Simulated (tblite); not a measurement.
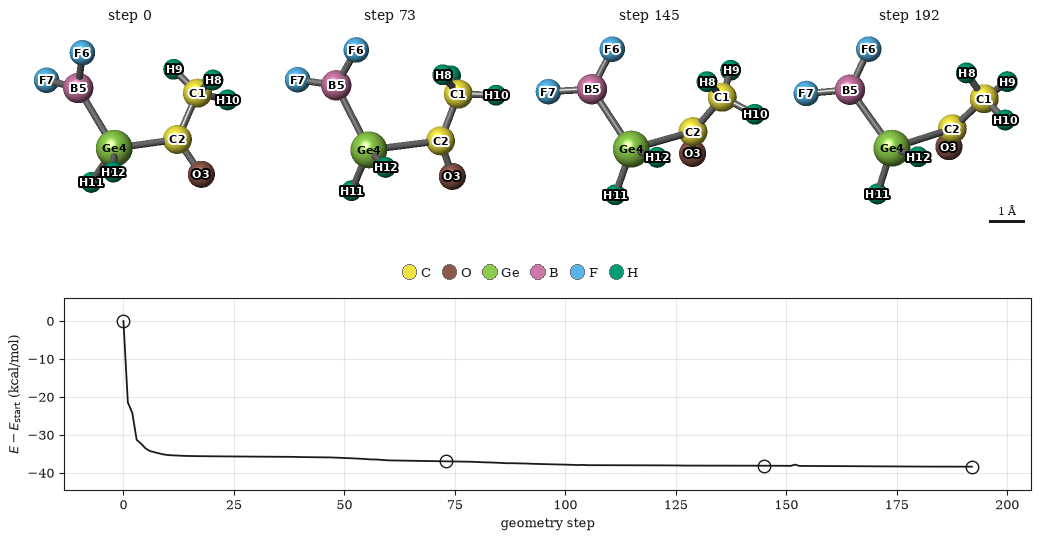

Frames of a relaxation of C2H5BF2GeO (charge +1, multiplicity 2), marked on the history of the run. Style: ball-and-stick. Shown at a tilt.

The calculation used tblite 0.8.0, GFN2-xTB geometry optimisation, gas phase. 

> Describe the path.

After 192 geometry steps the energy has fallen by 38.3 kcal/mol. The atom that moves furthest after the best rigid fit is O3 (2.09 Å). Largest moves by element: O 2.09 Å, H 1.78 Å, F 1.06 Å, C 0.77 Å, B 0.26 Å, Ge 0.11 Å. Some distances before and after: C2–Ge4 1.910 → 2.233 Å, B5–F7 1.459 → 1.287 Å, B5–F6 1.433 → 1.298 Å, Ge4–B5 2.025 → 2.084 Å. Among the angles between lasting bonds that change: C1–C2–O3 120.8° → 138.8°, B5–Ge4–H11 109.2° → 121.1°, C1–C2–Ge4 123.0° → 111.7°. Among other motions, groups turn about C1–C2 by about 130°, C2–Ge4 by about 80°, Ge4–B5 by about 25°. From step 0 to 73: H10 moves most (0.99 Å), energy −36.9 kcal/mol. From step 73 to 145: O3 moves most (1.14 Å), energy −1.16 kcal/mol. From step 145 to 192: H9 moves most (0.55 Å), energy −0.26 kcal/mol.

The GFN2-xTB geometry optimisation behind this (12 atoms in its input) took 1.1 s (wall time) on one thread of Arm Neoverse V1, with a peak memory of 0.18 GiB. The host was shared, so the time is rough.
